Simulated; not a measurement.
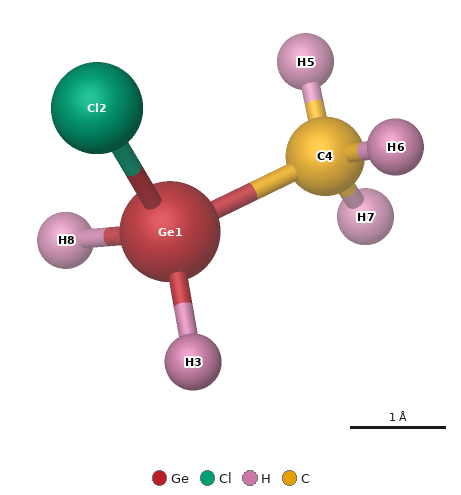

The starting structure (ball-and-stick view, seen at a tilt; atoms are numbered from 1 in the order of the input). Sticks mark near contacts.

Run report: CH5ClGe, molecular dynamics

System: CH5ClGe.
Method: RKS PBE0/def2-SVP.

One setting was made poor on purpose. It belongs to a series of runs on one base structure; here: dynamics from the start. Figures and captions count atoms from 1; the log counts them from 0 in places.

Input:
```yaml
crystal:
  periodic: [false, false, false]
  atoms:
    - { symbol: Ge, position_ang: [0.021374, 0.017705, -0.037021] }
    - { symbol: Cl, position_ang: [-0.294766, -0.158438, 2.106058] }
    - { symbol: H, position_ang: [1.541322, 0.121005, -0.247971] }
    - { symbol: C, position_ang: [-0.918563, 1.602127, -0.647314] }
    - { symbol: H, position_ang: [-1.992874, 1.5084, -0.435741] }
    - { symbol: H, position_ang: [-0.531569, 2.492119, -0.131712] }
    - { symbol: H, position_ang: [-0.778015, 1.728445, -1.73151] }
    - { symbol: H, position_ang: [-0.531909, -1.270963, -0.668389] }
basis:
  gaussian: { orbitals: def2-SVP }
hamiltonian:
  xc: pbe0
md:
  timestep: 2.5
  n_steps: 40
  ensemble: nve
  temperature: 500.0
  initial_velocities: maxwell_boltzmann
  seed: 873418
```

Run on 2 threads of Arm Neoverse V1, 24 GiB of memory available, shared host.

Run as:
```bash
dft run input.yaml --threads 2 --pin off --max-ram 3072MiB --backend cpu --events-out ev --progress --plain --runs-dir out
```

Log:
```
Engine: dft, aarch64-unknown-linux-gnu
Functional definition: PBE0
  parameter a = 0.25
  parameter kappa = 0.804
  parameter beta = 0.06672455060314922
  exchange = (1 - a)*pbe_x(kappa = kappa, mu = beta*pi^2/3) + a*exact_x
  correlation = pbe_c(beta = beta)
943 factors; integrals over basis functions are off by at most 3.8e-4 eV
mean field evaluation 1: about -70132.3273 eV, gradient 4.2e1 eV
mean field evaluation 2: about -70130.6767 eV, gradient 4.7e1 eV
mean field evaluation 4: about -70136.2509 eV, gradient 7.7e-1 eV
mean field evaluation 8: about -70136.2598 eV, gradient 2.1e-2 eV
mean field -70136.25976230 eV, -2577.4600062002 hartree, gradient 2.9e-5 eV, S^2 0.000000; 0 other end points of the search recorded, 0 dependent functions left out
the calculation of the forces begins
reference -70136.25978739 eV, -2577.4600071221 hartree; 30, 30 occupied and 59, 59 virtual orbitals, 943 factors
md step     0: t =     0.00 fs  T =   500.0 K  F+E_penalty+E_count = -70136.25976230 eV  E_kin = 0.387780 eV  conserved = -70135.87198230 eV  (24 SCF iters)
these checks for a lower state are left out or cut short: starts, cluster_reference, orbital_swaps, neighbouring_geometries, increment
943 factors; integrals over basis functions are off by at most 4.4e-4 eV
mean field evaluation 16: about -70135.5742 eV, gradient 1.4e-1 eV
mean field -70135.58338233 eV, -2577.4351496948 hartree, gradient 2.3e-5 eV, S^2 0.000000; 0 other end points of the search recorded, 0 dependent functions left out
[... from here on the field's lines of each further geometry are left out, up to the last ...]
md step     1: t =     2.50 fs  T =   333.1 K  F+E_penalty+E_count = -70135.58338233 eV  E_kin = 0.258351 eV  conserved = -70135.32503164 eV  (27 SCF iters)
md step     2: t =     5.00 fs  T =   842.6 K  F+E_penalty+E_count = -70135.47043486 eV  E_kin = 0.653465 eV  conserved = -70134.81697025 eV  (27 SCF iters)
md step     3: t =     7.50 fs  T =    83.6 K  F+E_penalty+E_count = -70134.83101658 eV  E_kin = 0.064865 eV  conserved = -70134.76615163 eV  (24 SCF iters)
md step     4: t =    10.00 fs  T =   990.8 K  F+E_penalty+E_count = -70135.60929093 eV  E_kin = 0.768391 eV  conserved = -70134.84089980 eV  (25 SCF iters)
md step     5: t =    12.50 fs  T =   165.2 K  F+E_penalty+E_count = -70134.99329243 eV  E_kin = 0.128123 eV  conserved = -70134.86516937 eV  (29 SCF iters)
md step     6: t =    15.00 fs  T =  1117.3 K  F+E_penalty+E_count = -70135.44917866 eV  E_kin = 0.866566 eV  conserved = -70134.58261266 eV  (27 SCF iters)
md step     7: t =    17.50 fs  T =    56.0 K  F+E_penalty+E_count = -70134.56990743 eV  E_kin = 0.043435 eV  conserved = -70134.52647236 eV  (24 SCF iters)
md step     8: t =    20.00 fs  T =   868.6 K  F+E_penalty+E_count = -70135.21878391 eV  E_kin = 0.673678 eV  conserved = -70134.54510548 eV  (24 SCF iters)
md step     9: t =    22.50 fs  T =   538.5 K  F+E_penalty+E_count = -70135.71637487 eV  E_kin = 0.417601 eV  conserved = -70135.29877418 eV  (27 SCF iters)
md step    10: t =    25.00 fs  T =   453.5 K  F+E_penalty+E_count = -70135.90035472 eV  E_kin = 0.351708 eV  conserved = -70135.54864712 eV  (27 SCF iters)
md step    11: t =    27.50 fs  T =   507.6 K  F+E_penalty+E_count = -70135.60056330 eV  E_kin = 0.393661 eV  conserved = -70135.20690280 eV  (27 SCF iters)
md step    12: t =    30.00 fs  T =   164.3 K  F+E_penalty+E_count = -70135.26571228 eV  E_kin = 0.127396 eV  conserved = -70135.13831601 eV  (24 SCF iters)
md step    13: t =    32.50 fs  T =   935.7 K  F+E_penalty+E_count = -70136.12799428 eV  E_kin = 0.725656 eV  conserved = -70135.40233869 eV  (28 SCF iters)
md step    14: t =    35.00 fs  T =  1497.2 K  F+E_penalty+E_count = -70133.94001031 eV  E_kin = 1.161170 eV  conserved = -70132.77884053 eV  (27 SCF iters)
md step    15: t =    37.50 fs  T =  8496.8 K  F+E_penalty+E_count = -70133.11851135 eV  E_kin = 6.589795 eV  conserved = -70126.52871661 eV  (52 SCF iters)
md step    16: t =    40.00 fs  T =  5132.3 K  F+E_penalty+E_count = -70130.59974364 eV  E_kin = 3.980413 eV  conserved = -70126.61933064 eV  (31 SCF iters)
md step    17: t =    42.50 fs  T =  3916.8 K  F+E_penalty+E_count = -70129.75977063 eV  E_kin = 3.037683 eV  conserved = -70126.72208714 eV  (31 SCF iters)
md step    18: t =    45.00 fs  T =  3315.1 K  F+E_penalty+E_count = -70129.24815631 eV  E_kin = 2.571065 eV  conserved = -70126.67709099 eV  (32 SCF iters)
md step    19: t =    47.50 fs  T =  3051.1 K  F+E_penalty+E_count = -70129.13115157 eV  E_kin = 2.366318 eV  conserved = -70126.76483355 eV  (31 SCF iters)
md step    20: t =    50.00 fs  T =  2766.7 K  F+E_penalty+E_count = -70128.86812642 eV  E_kin = 2.145712 eV  conserved = -70126.72241466 eV  (31 SCF iters)
md step    21: t =    52.50 fs  T =  2713.9 K  F+E_penalty+E_count = -70128.88810771 eV  E_kin = 2.104780 eV  conserved = -70126.78332731 eV  (32 SCF iters)
md step    22: t =    55.00 fs  T =  2509.5 K  F+E_penalty+E_count = -70128.63360744 eV  E_kin = 1.946272 eV  conserved = -70126.68733535 eV  (32 SCF iters)
md step    23: t =    57.50 fs  T =  2445.7 K  F+E_penalty+E_count = -70128.62352659 eV  E_kin = 1.896792 eV  conserved = -70126.72673430 eV  (31 SCF iters)
md step    24: t =    60.00 fs  T =  2306.3 K  F+E_penalty+E_count = -70128.48450999 eV  E_kin = 1.788667 eV  conserved = -70126.69584307 eV  (28 SCF iters)
md step    25: t =    62.50 fs  T =  2333.5 K  F+E_penalty+E_count = -70128.56443136 eV  E_kin = 1.809803 eV  conserved = -70126.75462868 eV  (32 SCF iters)
md step    26: t =    65.00 fs  T =  2356.2 K  F+E_penalty+E_count = -70128.53092416 eV  E_kin = 1.827336 eV  conserved = -70126.70358831 eV  (32 SCF iters)
md step    27: t =    67.50 fs  T =  2405.2 K  F+E_penalty+E_count = -70128.55531708 eV  E_kin = 1.865407 eV  conserved = -70126.68991017 eV  (33 SCF iters)
md step    28: t =    70.00 fs  T =  2389.7 K  F+E_penalty+E_count = -70128.52620001 eV  E_kin = 1.853373 eV  conserved = -70126.67282655 eV  (31 SCF iters)
md step    29: t =    72.50 fs  T =  2487.3 K  F+E_penalty+E_count = -70128.65916327 eV  E_kin = 1.929070 eV  conserved = -70126.73009352 eV  (31 SCF iters)
md step    30: t =    75.00 fs  T =  2469.3 K  F+E_penalty+E_count = -70128.63900032 eV  E_kin = 1.915121 eV  conserved = -70126.72387886 eV  (30 SCF iters)
md step    31: t =    77.50 fs  T =  2355.4 K  F+E_penalty+E_count = -70128.50138160 eV  E_kin = 1.826739 eV  conserved = -70126.67464228 eV  (31 SCF iters)
md step    32: t =    80.00 fs  T =  2340.3 K  F+E_penalty+E_count = -70128.50280455 eV  E_kin = 1.815018 eV  conserved = -70126.68778644 eV  (31 SCF iters)
md step    33: t =    82.50 fs  T =  2280.4 K  F+E_penalty+E_count = -70128.46592391 eV  E_kin = 1.768578 eV  conserved = -70126.69734591 eV  (32 SCF iters)
md step    34: t =    85.00 fs  T =  2309.0 K  F+E_penalty+E_count = -70128.55624199 eV  E_kin = 1.790761 eV  conserved = -70126.76548148 eV  (31 SCF iters)
md step    35: t =    87.50 fs  T =  2271.6 K  F+E_penalty+E_count = -70128.46813453 eV  E_kin = 1.761788 eV  conserved = -70126.70634686 eV  (28 SCF iters)
md step    36: t =    90.00 fs  T =  2324.7 K  F+E_penalty+E_count = -70128.54260353 eV  E_kin = 1.802962 eV  conserved = -70126.73964118 eV  (28 SCF iters)
md step    37: t =    92.50 fs  T =  2224.8 K  F+E_penalty+E_count = -70128.40862450 eV  E_kin = 1.725447 eV  conserved = -70126.68317726 eV  (31 SCF iters)
md step    38: t =    95.00 fs  T =  2303.4 K  F+E_penalty+E_count = -70128.57447668 eV  E_kin = 1.786425 eV  conserved = -70126.78805150 eV  (39 SCF iters)
md step    39: t =    97.50 fs  T =  2214.2 K  F+E_penalty+E_count = -70128.44295073 eV  E_kin = 1.717239 eV  conserved = -70126.72571167 eV  (28 SCF iters)
the calculation of the forces begins
reference -70128.57372419 eV, -2577.1775495095 hartree; 30, 30 occupied and 59, 59 virtual orbitals, 939 factors
939 factors; integrals over basis functions are off by at most 6.1e-4 eV
mean field evaluation 320: about -70122.3553 eV, gradient 3.0e0 eV
mean field -70128.57368436 eV, -2577.1775480457 hartree, gradient 8.7e-6 eV, S^2 0.000000; 1 other end points of the search recorded, 0 dependent functions left out
the calculation of the forces begins
reference -70128.57372419 eV, -2577.1775495095 hartree; 30, 30 occupied and 59, 59 virtual orbitals, 939 factors
md step    40: t =   100.00 fs  T =  2309.1 K  F+E_penalty+E_count = -70128.57368436 eV  E_kin = 1.790869 eV  conserved = -70126.78281574 eV  (40 SCF iters)
```

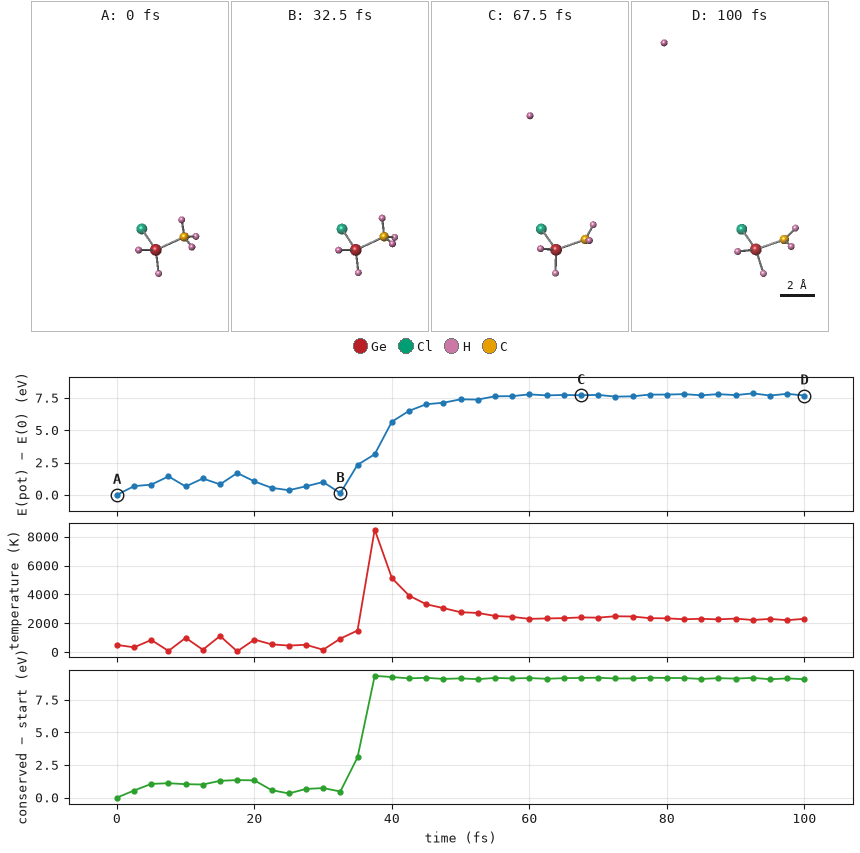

Frames of the molecular dynamics (ball-and-stick, seen at a tilt) above the curves, on which the letters mark them. The trajectory kept here has 41 frames over 100 fs. The temperature starts at 500 K, ranges from 56 to 8497 K and averages 2386 K over the second half. The potential energy ends 7.686 eV above its first value. The conserved quantity stays within 9.3 eV. After an unweighted best fit of the last frame on the first, the root-mean-square displacement is 4.06 Å, and H6 has moved furthest (10.57 Å).

```
Total energy: -70128.57372419 eV, -2577.1775495095 hartree
Atom 0 at     0.044105    -0.025931    -0.050041 Å, force     0.665122    -0.463301    -0.781073 eV/Å
Atom 1 at    -0.335811    -0.084354     2.046974 Å, force    -0.138374    -0.122204     0.323111 eV/Å
Atom 2 at     1.544368     0.414482    -0.244085 Å, force    -0.606872    -0.117843     0.041435 eV/Å
Atom 3 at    -1.238213     0.969170    -0.991663 Å, force    -0.454690     0.940335    -0.432687 eV/Å
Atom 4 at    -2.238361     1.259435    -0.619890 Å, force     0.390903    -0.133488    -0.094974 eV/Å
Atom 5 at     3.233943    11.131545     7.599401 Å, force    -0.002896    -0.006954    -0.005983 eV/Å
Atom 6 at    -1.004305     1.247556    -2.039201 Å, force    -0.194935    -0.090776     0.381728 eV/Å
Atom 7 at    -0.214190    -1.393210    -0.792338 Å, force     0.341743    -0.005767     0.568443 eV/Å
Dipole moment:    -0.403342    -1.011943    -1.193092 e Å
```

Trajectory as extended XYZ (Å, eV, eV/Å), 12 of the 41 frames kept, from step=0 to step=40:
```
8
Properties=species:S:1:pos:R:3:forces:R:3 step=0 time_fs=0.0 energy=-70136.25976 temperature=500.0
Ge    0.0214    0.0177   -0.0370    0.0000   0.0004  -0.0009
Cl   -0.2948   -0.1584    2.1061   -0.0001  -0.0009   0.0016
H     1.5413    0.1210   -0.2480   -0.0004  -0.0002   0.0000
C    -0.9186    1.6021   -0.6473   -0.0002   0.0007  -0.0009
H    -1.9929    1.5084   -0.4357   -0.0002  -0.0001   0.0003
H    -0.5316    2.4921   -0.1317    0.0004   0.0003  -0.0001
H    -0.7780    1.7284   -1.7315    0.0000  -0.0004  -0.0002
H    -0.5319   -1.2710   -0.6684    0.0005   0.0002   0.0001
8
Properties=species:S:1:pos:R:3:forces:R:3 step=4 time_fs=10.0 energy=-70135.60929 temperature=990.8
Ge    0.0276    0.0179   -0.0276    0.0075  -0.5984  -0.7521
Cl   -0.2974   -0.1525    2.0846    0.0729  -0.0671   0.4334
H     1.5625   -0.0569   -0.3531   -0.5271   0.2183   0.2224
C    -0.9398    1.5728   -0.6346    1.3659   4.1609   0.9923
H    -2.0283    1.4937   -0.4358    0.3888  -0.0305  -0.2035
H    -0.5464    2.7097   -0.0998   -1.1471  -3.6076  -1.2886
H    -0.7047    1.7747   -1.7066   -0.4373  -0.3408   0.3277
H    -0.6778   -1.2147   -0.6996    0.2765   0.2653   0.2683
8
Properties=species:S:1:pos:R:3:forces:R:3 step=7 time_fs=17.5 energy=-70134.56991 temperature=56.0
Ge    0.0304    0.0155   -0.0251   -0.9258   0.2395  -0.4044
Cl   -0.2983   -0.1491    2.0757    0.0732  -0.0284   0.6498
H     1.4941   -0.0723   -0.3453    0.6436   0.1542  -0.0147
C    -0.9370    1.5782   -0.6460    0.4460   3.0377   3.2850
H    -2.0388    1.4441   -0.5153    0.6093   0.1313   0.4596
H    -0.5164    2.7847    0.1900   -1.3667  -3.7084  -2.9540
H    -0.8269    1.6909   -1.7095    0.6102   0.6952  -0.8453
H    -0.7087   -1.1548   -0.6439   -0.0898  -0.5211  -0.1762
8
Properties=species:S:1:pos:R:3:forces:R:3 step=11 time_fs=27.5 energy=-70135.60056 temperature=507.6
Ge    0.0265    0.0123   -0.0297    0.2557  -0.2100  -0.6864
Cl   -0.2979   -0.1451    2.0795   -0.0143   0.0172   0.5774
H     1.5677    0.0233   -0.2824   -0.4125  -0.0078   0.0563
C    -0.9316    1.5877   -0.6403    0.9184   3.1244   2.8708
H    -1.9937    1.3724   -0.3796    0.3578   0.4375  -0.5105
H    -0.5755    2.6574    0.0523   -1.0904  -3.4084  -1.9591
H    -0.7265    1.8766   -1.6720   -0.2968  -0.1893  -0.3594
H    -0.6689   -1.2580   -0.6088    0.2822   0.2363   0.0109
8
Properties=species:S:1:pos:R:3:forces:R:3 step=15 time_fs=37.5 energy=-70133.11851 temperature=8496.8
Ge    0.0221    0.0087   -0.0421    0.7321  -0.1501   0.3261
Cl   -0.2978   -0.1409    2.0986   -0.0733  -0.0426   0.0151
H     1.5655    0.1389   -0.2022   -0.3670  -0.0090  -0.0852
C    -0.9307    1.5584   -0.6487    0.8878   2.6148   2.1084
H    -2.0023    1.4885   -0.5023   -0.5045   0.1309   0.5371
H    -0.3904    2.9739    0.4541   -1.2004  -3.1510  -2.5401
H    -0.7901    1.8569   -1.6825    0.5600   0.4029  -0.3399
H    -0.4761   -1.3306   -0.6397   -0.0347   0.2040  -0.0215
8
Properties=species:S:1:pos:R:3:forces:R:3 step=18 time_fs=45.0 energy=-70129.24816 temperature=3315.1
Ge    0.0228    0.0057   -0.0491    0.0571  -0.1501   0.9162
Cl   -0.2989   -0.1382    2.1144   -0.0678  -0.0810  -0.4705
H     1.5111    0.2229   -0.2037    0.3929   0.1014  -0.1579
C    -0.9902    1.4434   -0.7457    0.4610  -1.0395   1.9316
H    -1.9953    1.6279   -0.4912   -1.4937   0.3497   0.6960
H     0.1755    4.2991    1.6002   -0.1729  -0.4611  -0.3858
H    -0.7165    1.8089   -1.6646    0.9544   1.3346  -2.6012
H    -0.3712   -1.3322   -0.7061   -0.1309  -0.0540   0.0715
8
Properties=species:S:1:pos:R:3:forces:R:3 step=22 time_fs=55.0 energy=-70128.63361 temperature=2509.5
Ge    0.0269   -0.0007   -0.0493    0.1668  -0.2137  -0.1799
Cl   -0.3017   -0.1363    2.1242    0.0225   0.0365  -0.6752
H     1.5426    0.3831   -0.2968   -0.6218  -0.1955   0.1563
C    -1.0862    1.3293   -0.8803    0.8837  -1.8282   1.7525
H    -1.8464    1.8347   -0.3667   -1.7060   0.6307   0.8530
H     0.7642    5.6252    2.7627   -0.0210  -0.0540  -0.0461
H    -0.5990    1.9110   -1.5780    1.0990   1.4408  -2.2445
H    -0.3062   -1.3745   -0.7166    0.1767   0.1832   0.3840
8
Properties=species:S:1:pos:R:3:forces:R:3 step=25 time_fs=62.5 energy=-70128.56443 temperature=2333.5
Ge    0.0298   -0.0070   -0.0484   -1.0630   0.0818  -0.0524
Cl   -0.3037   -0.1344    2.1200    0.0160   0.1899  -0.5542
H     1.4353    0.4538   -0.3179    0.7060   0.1501   0.0146
C    -1.1310    1.2760   -0.9511    0.6026  -0.3405   1.8016
H    -1.8225    1.8567   -0.3494   -0.7915  -0.1700   0.1879
H     1.1858    6.5673    3.5903   -0.0101  -0.0251  -0.0221
H    -0.6493    1.9414   -1.6286    0.5396   0.4439  -1.3178
H    -0.2059   -1.4164   -0.5632    0.0006  -0.3301  -0.0575
8
Properties=species:S:1:pos:R:3:forces:R:3 step=29 time_fs=72.5 energy=-70128.65916 temperature=2487.3
Ge    0.0276   -0.0150   -0.0490    0.2013   0.2277  -0.1779
Cl   -0.3063   -0.1272    2.1022   -0.1273   0.2951  -0.1938
H     1.4699    0.5267   -0.2781   -0.1805  -0.1937   0.0570
C    -1.1387    1.2457   -0.9727    0.5434  -1.7118   1.9455
H    -2.0249    1.5942   -0.4827   -0.8067   0.3289   0.2443
H     1.7394    7.8022    4.6752   -0.0066  -0.0158  -0.0142
H    -0.8448    1.6945   -1.8749    0.4837   0.7453  -1.5605
H    -0.0495   -1.5311   -0.3798   -0.1073   0.3244  -0.3003
8
Properties=species:S:1:pos:R:3:forces:R:3 step=33 time_fs=82.5 energy=-70128.46592 temperature=2280.4
Ge    0.0267   -0.0199   -0.0505    1.0348   0.2032   0.1047
Cl   -0.3123   -0.1126    2.0790   -0.2078   0.1038   0.0769
H     1.5025    0.4980   -0.2035   -0.4629  -0.1838  -0.0347
C    -1.1404    1.1873   -0.9535    0.6058  -1.3425   1.4258
H    -2.1621    1.2941   -0.7329   -1.6866   0.3815   1.0868
H     2.2866    9.0217    5.7463   -0.0047  -0.0111  -0.0098
H    -1.0415    1.3273   -1.9758    0.9145   0.5791  -2.4949
H    -0.0026   -1.5185   -0.4781   -0.1931   0.2697  -0.1548
8
Properties=species:S:1:pos:R:3:forces:R:3 step=36 time_fs=90.0 energy=-70128.54260 temperature=2324.7
Ge    0.0321   -0.0221   -0.0502    0.1738  -0.1274   0.0880
Cl   -0.3204   -0.0995    2.0627   -0.2053  -0.0977   0.2526
H     1.4630    0.4386   -0.1867    0.5006   0.1757  -0.1333
C    -1.1745    1.1094   -0.9591   -1.0058  -0.5484  -1.0091
H    -2.2611    1.1668   -0.6439    1.1658   0.2912  -0.4567
H     2.6939    9.9291    6.5432   -0.0037  -0.0089  -0.0078
H    -0.9238    1.1503   -2.0670   -0.5657   0.4069   1.1237
H    -0.0884   -1.4346   -0.6746   -0.0596  -0.0913   0.1426
8
Properties=species:S:1:pos:R:3:forces:R:3 step=40 time_fs=100.0 energy=-70128.57368 temperature=2309.1
Ge    0.0441   -0.0259   -0.0500    0.6651  -0.4633  -0.7811
Cl   -0.3358   -0.0844    2.0470   -0.1384  -0.1222   0.3231
H     1.5444    0.4145   -0.2441   -0.6069  -0.1178   0.0414
C    -1.2382    0.9692   -0.9917   -0.4547   0.9403  -0.4327
H    -2.2384    1.2594   -0.6199    0.3909  -0.1335  -0.0950
H     3.2339   11.1315    7.5994   -0.0029  -0.0070  -0.0060
H    -1.0043    1.2476   -2.0392   -0.1949  -0.0908   0.3817
H    -0.2142   -1.3932   -0.7923    0.3417  -0.0058   0.5684
```

Results in brief:

```csv
quantity,value
outcome,finished
mean temperature over the second half,2386 K
trajectory,"40 steps, 100 fs"
ensemble,nve
temperature in the input,500.0 K
time step,2.5 fs
potential energy (last step),−70128.5737 eV
mean-field energy (last step),−70128.5737 eV
largest force (length of the vector) (last step),1.131 eV/Å
wall time,84 s (CPU time 2.7 min)
peak memory,0.18 GiB
```

Remarks:

A deliberately poor setting: time step. So short a trajectory is not equilibrated. The integration failed: the conserved energy drifts or the temperature runs away, so the later frames and the averages aren't results; the time step is too long for this system.
